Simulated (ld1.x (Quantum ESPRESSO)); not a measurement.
## Ce: pseudopotential generation

- system: cerium (Ce, Z = 58), core [Xe], reference valence 4f1 5d0 6s0 6p0 (an ion of charge +3), valence charge 4.
- method: ultrasoft potential, PBE, scalar-relativistic, made with ld1.x (Quantum ESPRESSO) 7.5

**The input**
```
 &input
   title='Ce', zed=58., rel=1, dft='PBE', iswitch=3,
   config='[Xe] 4f1 5d0 6s0 6p0',
   nld=4, rlderiv=4.25, eminld=-4.0, emaxld=5.0, deld=0.02
 /
 &inputp
   pseudotype=3, tm=.true., lloc=-1, rcloc=3.92,
   nlcc=.false.,
   file_pseudopw='Ce.UPF', file_wfcaegen='ae.wfc', file_wfcncgen='nc.wfc', file_beta='beta', file_chi='chi', file_wfcusgen='us.wfc'
 /
8
6S  1  0   0.00   0.00  2.95  3.50  0.0
6S  1  0   0.00  -1.20  2.95  3.50  0.0
6P  2  1   0.00   0.00  3.10  3.30  0.0
6P  2  1   0.00   3.35  3.10  3.30  0.0
5D  3  2   0.00   0.00  1.95  2.65  0.0
5D  3  2   0.00  -0.90  1.95  2.65  0.0
4F  4  3   1.00   0.00  1.00  1.15  0.0
4F  4  3   0.00  -1.50  1.00  1.15  0.0
 &test
   configts(1)='4f1 5d0 6s0 6p0'
 /
```

**Input of the test run**
```
 &input
   title='Ce', zed=58., rel=1, dft='PBE', iswitch=2,
   config='[Xe] 4f1 5d0 6s0 6p0'
 /
 &test
   file_pseudo='Ce.UPF', nconf=8,
   configts(1)='4f1 5d0 6s0 6p0',
   configts(2)='4f1 5d1 6s2 6p0',
   configts(3)='4f1 5d1 6s1 6p0',
   configts(4)='4f1 5d1 6s0 6p0',
   configts(5)='4f1 5d2 6s1 6p0',
   configts(6)='4f0 5d1 6s2 6p0',
   configts(7)='4f2 5d0 6s2 6p0',
   configts(8)='4f2 5d0 6s1 6p0'
 /
```

Hardware: 1 CPU thread, shared host.

Run as:
```bash
ld1.x < Ce.in > Ce.out
```

**The program's output**
```
     Program LD1 v.7.5
     --------------------------- All-electron run ----------------------------

     Ce
     scalar relativistic calculation

     atomic number is 58.00
     dft =PBE   lsd =0 sic =0 latt =0  beta=0.20 tr2=1.0E-14
     Exchange-correlation= PBE
                           (   1   4   3   4   0   0   0)
     mesh =1255 r(mesh) = 100.94310 a.u. xmin = -7.00 dx = 0.01250
     1 Ry =  13.60569312 eV, c = 137.03599908

     n l     nl                  e(Ry)          e(Ha)          e(eV)
     1 0     1S 1( 2.00)     -2961.6230     -1480.8115    -40294.9340
     2 0     2S 1( 2.00)      -475.6617      -237.8309     -6471.7071
     2 1     2P 1( 6.00)      -426.1676      -213.0838     -5798.3059
     3 0     3S 1( 2.00)      -103.7869       -51.8935     -1412.0932
     3 1     3P 1( 6.00)       -88.0484       -44.0242     -1197.9601
     4 0     4S 1( 2.00)       -22.3784       -11.1892      -304.4740
     4 1     4P 1( 6.00)       -17.2410        -8.6205      -234.5753
     3 2     3D 1(10.00)       -65.7010       -32.8505      -893.9072
     5 0     5S 1( 2.00)        -4.6795        -2.3398       -63.6681
     5 1     5P 1( 6.00)        -3.3752        -1.6876       -45.9215
     4 2     4D 1(10.00)        -9.8479        -4.9240      -133.9881
     4 3     4F 1( 1.00)        -2.1054        -1.0527       -28.6453
     5 2     5D 1( 0.00)        -1.7391        -0.8696       -23.6617
     6 0     6S 1( 0.00)        -1.5199        -0.7599       -20.6787
     6 1     6P 1( 0.00)        -1.1825        -0.5913       -16.0891

     final scf error:  6.6E-16 reached in  24 iterations

     Etot =  -17718.250004 Ry,   -8859.125002 Ha, -241069.072228 eV

     Ekin =   18780.809650 Ry,    9390.404825 Ha,  255525.932703 eV
     Encl =  -42824.983104 Ry,  -21412.491552 Ha, -582663.578109 eV
     Eh   =    6743.096580 Ry,    3371.548290 Ha,   91744.502768 eV
     Exc  =    -417.173130 Ry,    -208.586565 Ha,   -5675.929590 eV

     normalization and overlap integrals

     s(1S/1S) =  1.000000  <r> =   0.0246  <r2> =    0.0008  r(max) =   0.0158
     s(2S/2S) =  1.000000  <r> =   0.1052  <r2> =    0.0131  r(max) =   0.0887
     s(2P/2P) =  1.000000  <r> =   0.0924  <r2> =    0.0104  r(max) =   0.0717
     s(3S/3S) =  1.000000  <r> =   0.2786  <r2> =    0.0887  r(max) =   0.2534
     s(3P/3P) =  1.000000  <r> =   0.2767  <r2> =    0.0887  r(max) =   0.2502
     s(4S/4S) =  1.000000  <r> =   0.6372  <r2> =    0.4580  r(max) =   0.5928
     s(4P/4P) =  1.000000  <r> =   0.6747  <r2> =    0.5173  r(max) =   0.6154
     s(3D/3D) =  1.000000  <r> =   0.2536  <r2> =    0.0758  r(max) =   0.2049
     s(5S/5S) =  1.000000  <r> =   1.5025  <r2> =    2.5287  r(max) =   1.3697
     s(5P/5P) =  1.000000  <r> =   1.7153  <r2> =    3.3119  r(max) =   1.5327
     s(4D/4D) =  1.000000  <r> =   0.7440  <r2> =    0.6417  r(max) =   0.6551
     s(4F/4F) =  1.000000  <r> =   1.0601  <r2> =    1.4419  r(max) =   0.7061
     s(5D/5D) =  1.000000  <r> =   2.3404  <r2> =    6.2430  r(max) =   1.9928
     s(6S/6S) =  1.000000  <r> =   3.3725  <r2> =   12.6310  r(max) =   3.1647
     s(6P/6P) =  1.000000  <r> =   3.9102  <r2> =   17.0197  r(max) =   3.6769

     ------------------------ End of All-electron run ------------------------

     --------------------- Generating US pseudopotential ---------------------

      Generating local potential from pseudized AE potential:
      Matching radius rcloc =   3.9200

      Local pseudo, rcloc= 3.914 Estimated cut-off energy=     4.07 Ry

      Wfc   6S  rcut= 2.973  Using Troullier-Martins method
      Wfc-us  6S rcutus= 3.542  Estimated cut-off energy=     3.79 Ry

      Wfc   6S  rcut= 2.973  Using Troullier-Martins method
      Wfc-us  6S rcutus= 3.542  Estimated cut-off energy=     4.34 Ry

      Wfc   6P  rcut= 3.125  Using Troullier-Martins method
      Wfc-us  6P rcutus= 3.286  Estimated cut-off energy=     6.59 Ry

      Wfc   6P  rcut= 3.125  Using Troullier-Martins method
      Wfc-us  6P rcutus= 3.286  Estimated cut-off energy=    14.64 Ry

      Wfc   5D  rcut= 1.944  Using Troullier-Martins method
      Wfc-us  5D rcutus= 2.624  Estimated cut-off energy=    16.80 Ry

      Wfc   5D  rcut= 1.944  Using Troullier-Martins method
      Wfc-us  5D rcutus= 2.624  Estimated cut-off energy=    20.71 Ry

      Wfc   4F  rcut= 0.990  Using Troullier-Martins method
      Wfc-us  4F rcutus= 1.150  Estimated cut-off energy=   118.07 Ry

      Wfc   4F  rcut= 0.990  Using Troullier-Martins method
      Wfc-us  4F rcutus= 1.150  Estimated cut-off energy=   121.06 Ry

     ------------------- End of pseudopotential generation -------------------

     --------------------------- All-electron run ----------------------------

     Ce
     scalar relativistic calculation

     atomic number is 58.00
     dft =PBE   lsd =0 sic =0 latt =0  beta=0.20 tr2=1.0E-14
     Exchange-correlation= PBE
                           (   1   4   3   4   0   0   0)
     mesh =1255 r(mesh) = 100.94310 a.u. xmin = -7.00 dx = 0.01250
     1 Ry =  13.60569312 eV, c = 137.03599908

     n l     nl                  e(Ry)          e(Ha)          e(eV)
     1 0     1S 1( 2.00)     -2961.6230     -1480.8115    -40294.9340
     2 0     2S 1( 2.00)      -475.6617      -237.8309     -6471.7071
     2 1     2P 1( 6.00)      -426.1676      -213.0838     -5798.3059
     3 0     3S 1( 2.00)      -103.7869       -51.8935     -1412.0932
     3 1     3P 1( 6.00)       -88.0484       -44.0242     -1197.9601
     4 0     4S 1( 2.00)       -22.3784       -11.1892      -304.4740
     4 1     4P 1( 6.00)       -17.2410        -8.6205      -234.5753
     3 2     3D 1(10.00)       -65.7010       -32.8505      -893.9072
     5 0     5S 1( 2.00)        -4.6795        -2.3398       -63.6681
     5 1     5P 1( 6.00)        -3.3752        -1.6876       -45.9215
     4 2     4D 1(10.00)        -9.8479        -4.9240      -133.9881
     4 3     4F 1( 1.00)        -2.1054        -1.0527       -28.6453
     5 2     5D 1( 0.00)        -1.7391        -0.8696       -23.6617
     6 0     6S 1( 0.00)        -1.5199        -0.7599       -20.6787
     6 1     6P 1( 0.00)        -1.1825        -0.5913       -16.0891

     final scf error:  6.6E-16 reached in  24 iterations

     Etot =  -17718.250004 Ry,   -8859.125002 Ha, -241069.072228 eV

     Ekin =   18780.809650 Ry,    9390.404825 Ha,  255525.932703 eV
     Encl =  -42824.983104 Ry,  -21412.491552 Ha, -582663.578109 eV
     Eh   =    6743.096580 Ry,    3371.548290 Ha,   91744.502768 eV
     Exc  =    -417.173130 Ry,    -208.586565 Ha,   -5675.929590 eV

     normalization and overlap integrals

     s(1S/1S) =  1.000000  <r> =   0.0246  <r2> =    0.0008  r(max) =   0.0158
     s(2S/2S) =  1.000000  <r> =   0.1052  <r2> =    0.0131  r(max) =   0.0887
     s(2P/2P) =  1.000000  <r> =   0.0924  <r2> =    0.0104  r(max) =   0.0717
     s(3S/3S) =  1.000000  <r> =   0.2786  <r2> =    0.0887  r(max) =   0.2534
     s(3P/3P) =  1.000000  <r> =   0.2767  <r2> =    0.0887  r(max) =   0.2502
     s(4S/4S) =  1.000000  <r> =   0.6372  <r2> =    0.4580  r(max) =   0.5928
     s(4P/4P) =  1.000000  <r> =   0.6747  <r2> =    0.5173  r(max) =   0.6154
     s(3D/3D) =  1.000000  <r> =   0.2536  <r2> =    0.0758  r(max) =   0.2049
     s(5S/5S) =  1.000000  <r> =   1.5025  <r2> =    2.5287  r(max) =   1.3697
     s(5P/5P) =  1.000000  <r> =   1.7153  <r2> =    3.3119  r(max) =   1.5327
     s(4D/4D) =  1.000000  <r> =   0.7440  <r2> =    0.6417  r(max) =   0.6551
     s(4F/4F) =  1.000000  <r> =   1.0601  <r2> =    1.4419  r(max) =   0.7061
     s(5D/5D) =  1.000000  <r> =   2.3404  <r2> =    6.2430  r(max) =   1.9928
     s(6S/6S) =  1.000000  <r> =   3.3725  <r2> =   12.6310  r(max) =   3.1647
     s(6P/6P) =  1.000000  <r> =   3.9102  <r2> =   17.0197  r(max) =   3.6769

     ------------------------ End of All-electron run ------------------------

     Computing logarithmic derivative in   4.24536

       Warning: n=2, l=1 expected 0 nodes, found 1
       Setting wfc to zero for this iteration
       (This warning will only be printed once per wavefunction)

       Zero norm: self consistency problem; state:  4 (l=  1, j=0.0)
     Computing logarithmic derivative in   4.24536
     Computing the partial wave expansion
     R is outside the sphere for l=    0 j= 0.00
     R is outside the sphere for l=    0 j= 0.00
     R is outside the sphere for l=    1 j= 0.00
     R is outside the sphere for l=    1 j= 0.00
     R is outside the sphere for l=    2 j= 0.00
     R is outside the sphere for l=    2 j= 0.00
     R is outside the sphere for l=    3 j= 0.00
     R is outside the sphere for l=    3 j= 0.00

     ---------------------- Testing the pseudopotential ----------------------

     Ce
     scalar relativistic calculation

     atomic number is 58.00   valence charge is  4.00
     dft =PBE   lsd =0 sic =0 latt =0  beta=0.20 tr2=1.0E-14
     mesh =1255 r(mesh) = 100.94310 xmin = -7.00 dx = 0.01250

     n l     nl             e AE (Ry)        e PS (Ry)    De AE-PS (Ry)
     4 3     4F   1( 1.00)       -2.10539       -2.10539        0.00000
     3 2     5D   1( 0.00)       -1.73911       -1.73911        0.00000
     1 0     6S   1( 0.00)       -1.51986       -1.51986        0.00000
     2 1     6P   1( 0.00)       -1.18253       -1.18253        0.00000

     eps = 5.0E-17  iter =  1

     Etot =  -17718.250004 Ry,   -8859.125002 Ha, -241069.072228 eV
     Etotps =    -2.770111 Ry,      -1.385056 Ha,     -37.689285 eV

     Ekin =      11.267231 Ry,       5.633615 Ha,     153.298486 eV
     Encl =      12.053690 Ry,       6.026845 Ha,     163.998812 eV
     Ehrt =       0.870757 Ry,       0.435379 Ha,      11.847258 eV
     Ecxc =      -0.762877 Ry,      -0.381439 Ha,     -10.379476 eV
     Epseu=     -26.198912 Ry,     -13.099456 Ha,    -356.454363 eV

     ---------------------- End of pseudopotential test ----------------------
```

**Output of the test run (extracts)**
```
     ---------------------- Testing the pseudopotential ----------------------

     Ce
     scalar relativistic calculation

     atomic number is 58.00   valence charge is  4.00
     dft =PBE   lsd =0 sic =0 latt =0  beta=0.20 tr2=1.0E-14
     mesh =1255 r(mesh) = 100.94310 xmin = -7.00 dx = 0.01250

     n l     nl             e AE (Ry)        e PS (Ry)    De AE-PS (Ry)
     4 3     4F   1( 1.00)       -2.10539       -2.10539        0.00000
     3 2     5D   1( 0.00)       -1.73911       -1.73911        0.00000
     1 0     6S   1( 0.00)       -1.51986       -1.51986        0.00000
     2 1     6P   1( 0.00)       -1.18253       -1.18253        0.00000

     eps = 5.1E-17  iter =  1

     Etot =  -17718.250004 Ry,   -8859.125002 Ha, -241069.072228 eV
     Etotps =    -2.770111 Ry,      -1.385056 Ha,     -37.689285 eV

     Ekin =      11.267231 Ry,       5.633615 Ha,     153.298486 eV
     Encl =      12.053690 Ry,       6.026845 Ha,     163.998812 eV
     Ehrt =       0.870757 Ry,       0.435379 Ha,      11.847258 eV
     Ecxc =      -0.762877 Ry,      -0.381439 Ha,     -10.379476 eV
     Epseu=     -26.198912 Ry,     -13.099456 Ha,    -356.454363 eV

     ---------------------- End of pseudopotential test ----------------------
```

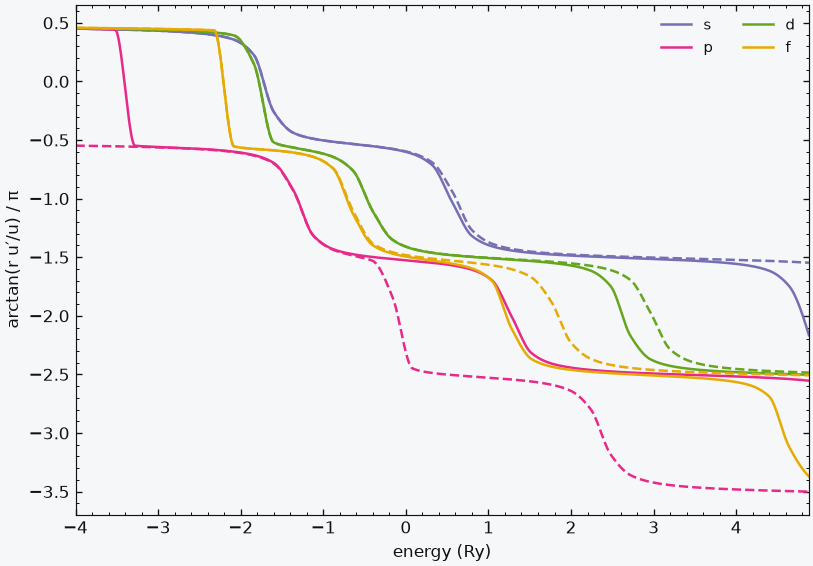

**Figure 1.** Unwrapped phase arctan(r u′/u) in units of π against energy, all-electron (solid) and pseudo (dashed); the pseudo phase is matched to the all-electron one at the reference energy. Here u = r R(r). A near-vertical step is a level narrower than the spacing of the points behind the curves.

- First channel to depart above its reference energy: the p channel: its phase error passes 0.05 rad 0.6 Ry above its reference energy, against 1.3 Ry for f.
- Range over which the phases agree within 0.05 rad: s: up to about 0.3 Ry; p: between about -3.3 and -0.6 Ry; d: up to about 1.9 Ry; f: up to about -0.8 Ry. The potential isn't sound: its overlap operator has a negative eigenvalue, -1.3. The s channel couldn't be tested for ghost states or cutoffs, since the overlap operator isn't positive definite there.

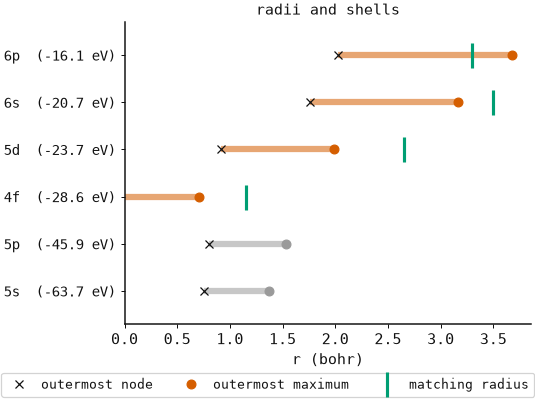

**Figure 2.** Outer shells of the all-electron reference atom: each bar runs from the outermost node (or the nucleus) to the outermost maximum of u(r); the tick is the radius chosen for the pseudo-wave. Shells without a tick have no pseudo-wave of their own. Levels, nodes and maxima are from ld1.x, scalar-relativistic.

- Radii against the shells: 4f: 1.15 bohr, outside the maximum; 5d: 2.65 bohr, outside the maximum; 6s: 3.50 bohr, outside the maximum; 6p: 3.30 bohr, between node and maximum.

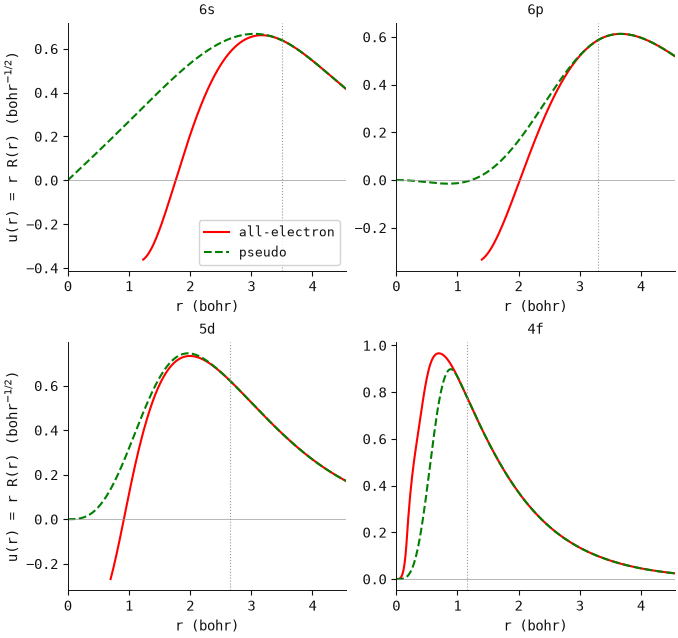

**Figure 3.** Pseudo-waves (dashed) against the all-electron radial functions (solid). Dotted lines mark the matching radii. The innermost oscillations of some all-electron curves aren't drawn. Pseudo-waves: 6s has no node; 6p has a node at about 1.2 bohr; 5d has no node; 4f has no node. The node in 6p is a flaw: the lowest valence state of a channel should be nodeless.

**Key numbers**

- outcome: generated, but the overlap operator is not positive, so unusable; ld1.x warns of wrong node counts
- configuration tests: test run stopped at test 1 of 7 (negative rho)
- lowest eigenvalue of the overlap operator S in a Bessel basis (separate test): -1.3 (s channel); it is negative, so in a basis up to 400 Ry S is not positive definite
- clearest signs, in the scattering phases, of states that the all-electron atom lacks: p near 0.5 Ry
- range over which the phases arctan(r u′/u) at the test radius agree within 0.05 rad (a looser test near the poles than one of phase shifts): s: up to about 0.3 Ry; p: between about -3.3 and -0.6 Ry; d: up to about 1.9 Ry; f: up to about -0.8 Ry
- wall time: 1.6 s

**Notes**

The Bessel test looks below the valence levels only. The scattering phases show a p state near 0.5 Ry, 1.7 Ry above the channel's reference energy, that the all-electron atom lacks, which is too close to the valence region for the potential to be used. The s channel couldn't be tested for ghost states or cutoffs, since the overlap operator isn't positive definite there. ld1.x warns that it found 1 node in place of 0 for 6p. It picks states by counting nodes, so it can end on another state than the one meant. The reference test prints no difference at all for 6p, which can mean that ld1.x kept the all-electron value without solving for the state; the Bessel test puts 6p at −1.3690 Ry against −1.1825 Ry.
